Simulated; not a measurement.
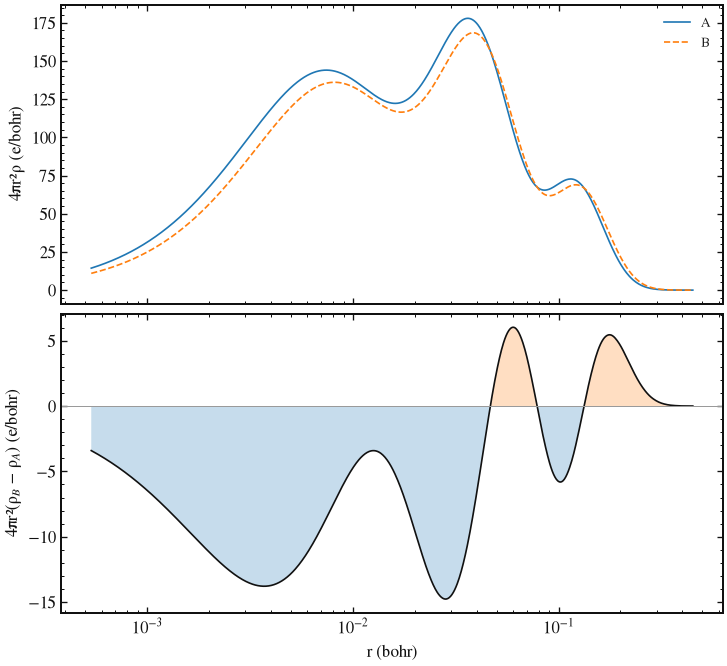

Two nuclei with the same 17 electrons, [Ne] 3s2 3p5 (high spin), were computed: Cf⁸¹⁺; Pu⁷⁷⁺. All numbers are computed, not measured: scalar-relativistic Kohn-Sham, PBE, spin-polarised, spherical densities, point nucleus (the in-house radial solver).

The plot shows both radial densities and the radial density of run B less that of run A; on the logarithmic r axis, areas aren't charges.

**Assign A and B and describe the change of the density.**

A is Cf⁸¹⁺; B is Pu⁷⁷⁺. B holds 0.61 electrons more than A where the difference is positive (most at r = 0.060 bohr) and 0.61 electrons fewer where it is negative (most at r = 0.028 bohr), with no net change. The larger nuclear charge draws every shell in.

Cost: two timed runs behind this took 0.12 s of wall time each, on one thread (processor not recorded).
